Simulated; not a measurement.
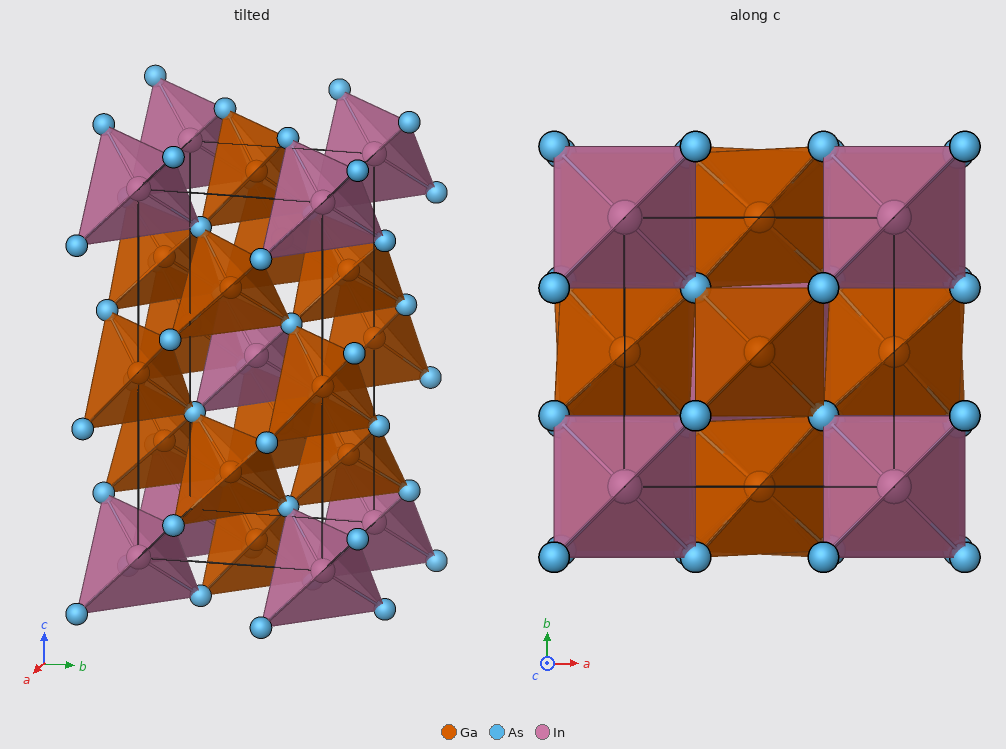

Polyhedral model, viewed slightly off an axis and along the c axis. Atoms at the boundary of the conventional unit cell (the box) are drawn once for each face, edge or corner they touch. Some atoms of the next cells are drawn as well.

InGa3As4, space group I-42m (No. 121), a = 5.78 Å, b = 5.78 Å, c = 11.54 Å, α = 90.00°, β = 90.00°, γ = 90.00°.

The calculation used an electronic-structure code, difference of finished runs, DFT, PBE, plane waves, PAW, with wavefunction cutoff 420 eV.

**Metal or not?**

A semiconductor at this level, with a gap of 0.16 eV.

It goes back to a structure type filled with these elements by a generator (whether the compound takes this form wasn't checked). Earlier steps of the study may have refined or changed the cell and positions. A calculation with the program used it as input.
